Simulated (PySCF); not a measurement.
# C42H22: electronic excitations, NMR shifts

Aim: compute the electronic excitations, NMR shifts of C42H22 (`c1ccc2cc3c(cc2c1)cc1cccc2c4cccc5c6cccc7c8cccc9cccc(c98)c(c76)c(c45)c3c12`).

Computed with PySCF 2.14.0 and routines of our own; the level stands in each step. Atoms count from 0.

### Step 1. The system as given

64 atoms, charge 0, multiplicity 1; geometry from: GFN2-xTB.

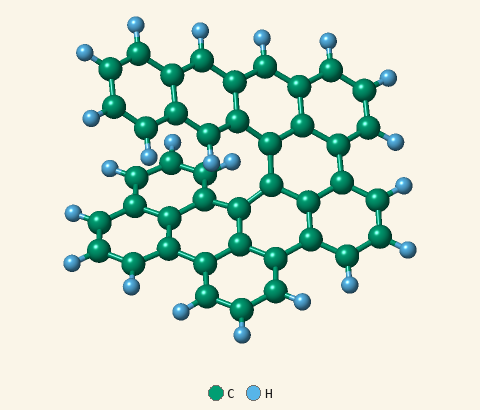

The starting geometry (carbon teal, hydrogen blue).

### Step 2. Electronic excitations: TDA HSE06/6-31G* in acetonitrile

Job settings and geometry (Å):

```
{"job": {"kind": "uv", "basis": "6-31G*", "grid": 1, "kgrid": 0, "vcut": null, "nstates": 5, "ntriplets": 2, "tda": true, "delta": ["ip_vertical"], "pop": false, "xc": "HSE06", "solvent": "acetonitrile", "scf": {"aux": "def2-universal-jkfit"}}, "charge": 0, "multiplicity": 1}
C      3.105578    -4.864012     0.209035
C      1.969927    -4.737999    -0.621745
C      1.388747    -3.522957    -0.814672
C      1.900345    -2.363516    -0.179198
C      1.310797    -1.115673    -0.345919
C      1.774917     0.017229     0.315894
C      2.973190    -0.095836     1.099738
C      3.569605    -1.351410     1.260226
C      3.048531    -2.490288     0.664586
C      3.630112    -3.774694     0.831768
C      3.523377     1.055471     1.679046
C      3.016947     2.315878     1.399037
C      3.621584     3.491211     1.909014
C      3.106355     4.718454     1.615450
C      1.996372     4.845238     0.766868
C      1.361177     3.738517     0.243577
C      0.263784     3.827886    -0.708356
C     -0.075531     5.017411    -1.341597
C     -1.166848     5.084193    -2.192353
C     -1.943106     3.970493    -2.426615
C     -1.629215     2.744318    -1.835093
C     -2.403641     1.547439    -2.069478
C     -3.327319     1.448138    -3.112453
C     -4.086685     0.310473    -3.269878
C     -3.944669    -0.756623    -2.397193
C     -3.023584    -0.720724    -1.357491
C     -2.834854    -1.849522    -0.453666
C     -3.483915    -3.061980    -0.619505
C     -3.356987    -4.090140     0.315590
C     -2.610078    -3.914022     1.448498
C     -1.919115    -2.705047     1.661068
C     -1.164566    -2.484461     2.829178
C     -0.544287    -1.280807     3.036911
C     -0.578332    -0.293810     2.056417
C     -1.229534    -0.503522     0.851773
C     -1.995226    -1.683631     0.679080
C     -1.196235     0.474282    -0.217025
C     -2.234170     0.446998    -1.194884
C     -0.195237     1.443705    -0.320580
C     -0.508293     2.672642    -0.978124
C      1.134179     1.290923     0.217250
C      1.831859     2.440914     0.605240
H      3.551431    -5.839112     0.343000
H      1.568867    -5.620100    -1.099550
H      0.515515    -3.420333    -1.443508
H      0.477890    -1.035798    -1.028594
H      4.477393    -1.425987     1.843046
H      4.498024    -3.867034     1.469317
H      4.375268     0.960917     2.337730
H      4.500858     3.389054     2.528381
H      3.563326     5.611947     2.016175
H      1.649317     5.839025     0.530856
H      0.508622     5.908495    -1.175180
H     -1.417905     6.022514    -2.665298
H     -2.809982     4.059339    -3.061535
H     -3.439324     2.256443    -3.817620
H     -4.797721     0.244868    -4.080700
H     -4.562841    -1.626661    -2.549549
H     -4.111777    -3.237939    -1.478859
H     -3.876013    -5.022498     0.145000
H     -2.542784    -4.691928     2.195265
H     -1.102896    -3.272359     3.565125
H     -0.007615    -1.093232     3.954985
H     -0.078173     0.644950     2.240186
```

Level: TDA HSE06/6-31G*, vertical, IEF-PCM acetonitrile (non-equilibrium linear response), core orbitals frozen in the response.

Started as:

```console
$ OMP_NUM_THREADS=4 python large_run.py task.json out
```

One launch serves the whole session: the jobs run in the order shown.

Log:

```text
final grid: 239776 points
cycle   1  E = -1611.9306862954  dE =  9.541e+00  |g| = 7.090e-01  |ddm| = 1.011e+01
cycle   2  E = -1611.9232318564  dE =  7.454e-03  |g| = 7.419e-01  |ddm| = 2.021e+00
cycle   3  E = -1612.0371043842  dE = -1.139e-01  |g| = 3.567e-01  |ddm| = 1.313e+00
cycle   4  E = -1612.0761469878  dE = -3.904e-02  |g| = 9.594e-02  |ddm| = 6.415e-01
cycle   5  E = -1612.0781091078  dE = -1.962e-03  |g| = 5.681e-02  |ddm| = 2.088e-01
cycle   6  E = -1612.0790746980  dE = -9.656e-04  |g| = 8.461e-03  |ddm| = 8.880e-02
cycle   7  E = -1612.0790939683  dE = -1.927e-05  |g| = 3.409e-03  |ddm| = 1.410e-02
cycle   8  E = -1612.0790973572  dE = -3.389e-06  |g| = 7.078e-04  |ddm| = 4.927e-03
cycle   9  E = -1612.0790938630  dE =  3.494e-06  |g| = 2.699e-04  |ddm| = 1.199e-03
cycle  10  E = -1612.0790921534  dE =  1.710e-06  |g| = 9.428e-05  |ddm| = 4.874e-04
converged SCF energy = -1612.0790921534

Static polarisability (au): isotropic 861.707, principal 307.591 1024.691 1252.839

Singlet excitations
state   eV       nm        f      main configurations
  1   1.7951    690.7   0.41537   H->L 0.96
  2   2.0751    597.5   0.00017   H->L+1 0.51, H-1->L 0.49
  3   2.5052    494.9   0.26633   H-1->L 0.45, H->L+1 0.45
  4   2.7144    456.8   0.01271   H->L+2 0.60, H-2->L 0.36
  5   2.9085    426.3   0.02966   H-2->L 0.46, H->L+2 0.27, H-1->L+1 0.23

Triplet excitations (Tamm-Dancoff, eV): 0.8190 1.5955
```

Wall time 4.9 min (4 threads of Arm Neoverse V1, shared host); peak memory 3.2 GiB.

The orbitals next to the gap, with their largest atomic shares:

```tsv
orbital	eV	atoms
HOMO−4	-6.61	C39 13 %, C37 11 %, C35 10 %
HOMO−3	-6.44	C5 10 %, C11 9 %, C6 8 %
HOMO−2	-5.80	C19 10 %, C17 9 %, C24 7 %
HOMO−1	-5.16	C4 9 %, C7 7 %, C31 6 %
HOMO	-4.36	C10 12 %, C36 8 %, C40 6 %
LUMO	-2.90	C10 12 %, C36 8 %, C14 7 %
LUMO+1	-2.11	C4 8 %, C29 6 %, C38 6 %
LUMO+2	-1.50	C19 10 %, C17 8 %, C24 7 %
LUMO+3	-0.77	C14 8 %, C6 7 %, C11 7 %
```

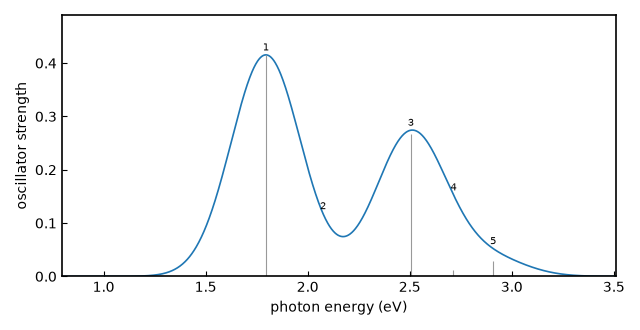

Absorption spectrum from the 5 singlet states computed; above the last one it falls off for lack of states. Lines are broadened to a width of 0.40 eV (Gaussian).

Ground-state properties from the same run:

```tsv
property	computed
dipole moment (D)	0.61
polarisability (Å³)	127.69
HOMO–LUMO gap (eV)	1.46
−ε(HOMO) (eV)	4.36
```

### Step 3. NMR shifts: GIAO KT2/3-21G

The job, as its differences from that of step 2:

```diff
@@ -1,2 +1,2 @@
-{"job": {"kind": "uv", "basis": "6-31G*", "grid": 1, "kgrid": 0, "vcut": null, "nstates": 5, "ntriplets": 2, "tda": true, "delta": ["ip_vertical"], "pop": false, "xc": "HSE06", "solvent": "acetonitrile", "scf": {"aux": "def2-universal-jkfit"}}, "charge": 0, "multiplicity": 1}
+{"job": {"kind": "nmr", "basis": "3-21G", "pop": false, "xc": "KT2", "scf": {"aux": "def2-universal-jkfit"}}, "charge": 0, "multiplicity": 1}
 C      3.105578    -4.864012     0.209035
```

With the program's defaults for keys left out, this is: GIAO KT2/3-21G NMR shielding, non-relativistic, gas phase.

Log:

```text
final grid: 507128 points
cycle   1  E = -1634.1398040715  dE =  7.714e+00  |g| = 6.857e-01  |ddm| = 1.061e+01
cycle   2  E = -1634.1037620128  dE =  3.604e-02  |g| = 7.584e-01  |ddm| = 2.106e+00
cycle   3  E = -1634.2334211055  dE = -1.297e-01  |g| = 3.430e-01  |ddm| = 1.561e+00
cycle   4  E = -1634.2716714327  dE = -3.825e-02  |g| = 1.041e-01  |ddm| = 7.272e-01
cycle   5  E = -1634.2723257323  dE = -6.543e-04  |g| = 9.727e-02  |ddm| = 3.474e-01
cycle   6  E = -1634.2757218557  dE = -3.396e-03  |g| = 2.810e-02  |ddm| = 1.939e-01
cycle   7  E = -1634.2759624707  dE = -2.406e-04  |g| = 8.594e-03  |ddm| = 5.006e-02
cycle   8  E = -1634.2759803090  dE = -1.784e-05  |g| = 4.605e-03  |ddm| = 1.888e-02
cycle   9  E = -1634.2759860138  dE = -5.705e-06  |g| = 9.317e-04  |ddm| = 7.861e-03
cycle  10  E = -1634.2759862519  dE = -2.381e-07  |g| = 2.388e-04  |ddm| = 1.624e-03
cycle  11  E = -1634.2759830501  dE =  3.202e-06  |g| = 1.491e-04  |ddm| = 5.690e-04
cycle  12  E = -1634.2759886624  dE = -5.612e-06  |g| = 3.949e-05  |ddm| = 2.580e-04
converged SCF energy = -1634.2759886624

GIAO shielding tensors (ppm)
atom      isotropic    diamagn.    paramagn.     s11        s22        s33       span
  0 C      103.507     259.689    -156.182     25.408     92.254    192.857    167.449
  1 C      104.248     256.319    -152.071     24.526     94.809    193.409    168.883
  2 C       99.874     249.849    -149.975     24.798     93.383    181.441    156.643
  3 C       99.720     245.992    -146.272     35.364     57.262    206.533    171.170
  4 C       98.748     248.612    -149.864     37.610     77.884    180.751    143.141
  5 C      104.877     243.570    -138.693     40.608     72.769    201.256    160.649
  6 C      100.493     249.585    -149.092     43.631     54.876    202.971    159.341
  7 C      102.786     254.785    -151.999     43.142     97.178    168.039    124.898
  8 C      100.910     250.925    -150.015     39.712     57.122    205.896    166.184
  9 C      101.628     255.795    -154.167     28.953     95.757    180.175    151.222
 10 C      101.103     255.464    -154.361     44.398     94.002    164.910    120.511
 11 C       99.552     250.462    -150.910     40.446     59.563    198.646    158.199
 12 C      100.893     256.710    -155.816     29.288     96.228    177.164    147.876
 13 C      103.034     260.982    -157.948     25.762     93.205    190.135    164.373
 14 C      107.508     255.855    -148.346     36.580     95.530    190.416    153.836
 15 C       98.943     247.117    -148.174     36.510     75.251    185.069    148.559
 16 C       99.868     246.913    -147.045     40.559     72.538    186.507    145.948
 17 C      106.644     256.327    -149.683     31.550     94.697    193.685    162.135
 18 C      103.009     261.804    -158.795     25.213     92.826    190.988    165.775
 19 C      106.146     255.184    -149.038     30.713     95.723    192.003    161.290
 20 C      100.550     247.444    -146.894     43.705     67.373    190.572    146.868
 21 C      100.092     247.842    -147.750     42.564     67.909    189.803    147.239
 22 C      105.949     256.003    -150.054     30.974     95.633    191.240    160.266
 23 C      102.706     261.268    -158.562     24.715     92.652    190.750    166.035
 24 C      107.220     255.073    -147.853     32.570     95.455    193.634    161.064
 25 C       99.430     246.332    -146.903     39.138     73.648    185.503    146.365
 26 C       99.621     245.907    -146.286     36.482     74.823    187.558    151.077
 27 C      107.825     254.600    -146.775     34.914     95.887    192.673    157.760
 28 C      103.264     259.577    -156.312     25.585     92.536    191.672    166.087
 29 C      100.880     256.809    -155.929     29.267     93.097    180.275    151.008
 30 C       98.229     249.799    -151.570     43.123     48.785    202.778    159.655
 31 C      101.582     255.711    -154.129     30.366     92.561    181.819    151.453
 32 C      103.394     254.939    -151.544     23.191     91.324    195.668    172.477
 33 C       97.914     250.635    -152.721     26.944     76.263    190.534    163.589
 34 C       98.920     244.259    -145.339     37.594     70.281    188.883    151.288
 35 C      102.758     246.165    -143.407     50.847     55.282    202.147    151.300
 36 C       96.171     244.541    -148.370     47.497     66.667    174.349    126.852
 37 C      101.201     247.321    -146.120     52.521     58.074    193.008    140.486
 38 C      101.108     243.482    -142.374     53.366     71.658    178.301    124.935
 39 C      100.582     246.606    -146.024     51.109     56.704    193.934    142.825
 40 C       99.614     242.702    -143.089     52.070     65.527    181.244    129.174
 41 C      103.527     247.071    -143.544     47.871     64.095    198.614    150.743
 42 H       26.296      30.182      -3.886     22.114     27.052     29.721      7.607
 43 H       26.483      31.529      -5.046     22.237     27.069     30.142      7.905
 44 H       26.417      31.025      -4.608     21.623     26.539     31.089      9.466
 45 H       23.973      31.013      -7.041     16.183     25.499     30.235     14.052
 46 H       25.728      34.969      -9.241     18.981     28.517     29.685     10.703
 47 H       25.951      31.341      -5.390     20.738     27.493     29.622      8.884
 48 H       25.717      35.340      -9.622     19.295     28.458     29.399     10.104
 49 H       25.918      31.858      -5.940     21.022     27.578     29.153      8.130
 50 H       26.015      30.427      -4.412     21.578     27.104     29.364      7.786
 51 H       25.533      35.310      -9.778     18.666     27.738     30.194     11.528
 52 H       25.354      35.008      -9.655     18.305     27.687     30.069     11.764
 53 H       25.894      30.917      -5.023     21.070     27.297     29.316      8.246
 54 H       25.369      34.347      -8.978     18.550     27.540     30.018     11.468
 55 H       25.373      34.682      -9.309     18.764     27.513     29.842     11.078
 56 H       25.931      31.148      -5.217     21.356     27.206     29.231      7.875
 57 H       25.383      34.718      -9.335     18.576     27.666     29.906     11.330
 58 H       25.485      34.859      -9.374     19.060     27.605     29.791     10.731
 59 H       26.165      30.480      -4.315     22.244     26.727     29.524      7.281
 60 H       26.465      32.157      -5.691     22.672     27.138     29.585      6.913
 61 H       26.896      33.076      -6.180     23.166     27.694     29.827      6.661
 62 H       27.216      31.325      -4.108     23.465     27.348     30.836      7.372
 63 H       25.622      31.937      -6.315     20.583     24.126     32.157     11.574
```

Wall time 30 s (4 threads of Arm Neoverse V1, shared host); peak memory 2.5 GiB.

Shifts follow as δ = σ(reference) − σ, with reference shieldings (ppm) from runs at the same level and on the same kind of geometry: ¹H TMS 33.21, ¹³C TMS 207.8. The references are single molecules in the gas phase.

```tsv
atoms	environment	σ (ppm)	δ (ppm)
C36	ring-fusion aromatic carbon	96.2	111.6
C33	aromatic CH	97.9	109.8
C30	ring-fusion aromatic carbon	98.2	109.5
C4	aromatic CH	98.7	109.0
C34	ring-fusion aromatic carbon	98.9	108.8
C15	ring-fusion aromatic carbon	98.9	108.8
C25	ring-fusion aromatic carbon	99.4	108.3
C11	ring-fusion aromatic carbon	99.6	108.2
C40	ring-fusion aromatic carbon	99.6	108.1
C26	ring-fusion aromatic carbon	99.6	108.1
C3	ring-fusion aromatic carbon	99.7	108.0
C16	ring-fusion aromatic carbon	99.9	107.9
C2	aromatic CH	99.9	107.9
C21	ring-fusion aromatic carbon	100.1	107.7
C6	ring-fusion aromatic carbon	100.5	107.3
C20	ring-fusion aromatic carbon	100.5	107.2
C39	ring-fusion aromatic carbon	100.6	107.2
C29	aromatic CH	100.9	106.9
C12	aromatic CH	100.9	106.9
C8	ring-fusion aromatic carbon	100.9	106.8
C10	aromatic CH	101.1	106.6
C38	ring-fusion aromatic carbon	101.1	106.6
C37	ring-fusion aromatic carbon	101.2	106.6
C31	aromatic CH	101.6	106.2
C9	aromatic CH	101.6	106.1
C23	aromatic CH	102.7	105.0
C35	ring-fusion aromatic carbon	102.8	105.0
C7	aromatic CH	102.8	105.0
C18	aromatic CH	103.0	104.7
C13	aromatic CH	103.0	104.7
C28	aromatic CH	103.3	104.5
C32	aromatic CH	103.4	104.4
C0	aromatic CH	103.5	104.2
C41	ring-fusion aromatic carbon	103.5	104.2
C1	aromatic CH	104.2	103.5
C5	ring-fusion aromatic carbon	104.9	102.9
C22	aromatic CH	105.9	101.8
C19	aromatic CH	106.1	101.6
C17	aromatic CH	106.6	101.1
C24	aromatic CH	107.2	100.5
```

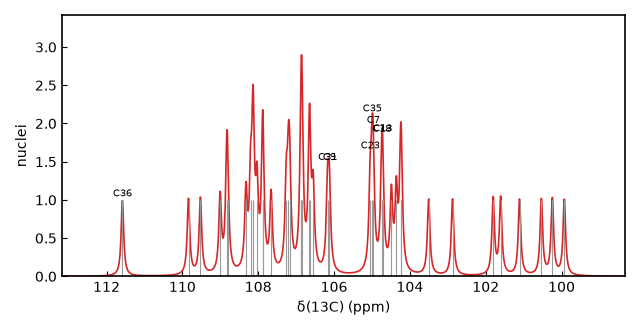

¹³C lines at the computed shifts, without couplings. Lines are broadened to a width of 0.08 ppm (Lorentzian).

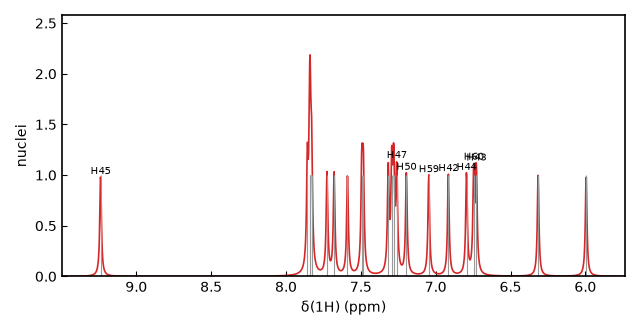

¹H lines at the computed shifts, without couplings. Lines are broadened to a width of 0.01 ppm (Lorentzian).

Ring of atoms C0, C1, C2, C3, C8, C9: NICS(0) -7.6, NICS(1) -10.3, NICS(1)zz -21.1 ppm (means of both faces).

Ring of atoms C3, C4, C5, C6, C7, C8: NICS(0) -10.4, NICS(1) -12.8, NICS(1)zz -28.5 ppm (means of both faces).

Ring of atoms C5, C6, C10, C11, C40, C41: NICS(0) -6.6, NICS(1) -9.2, NICS(1)zz -17.9 ppm (means of both faces).

(Continued in part 2 of 2.)
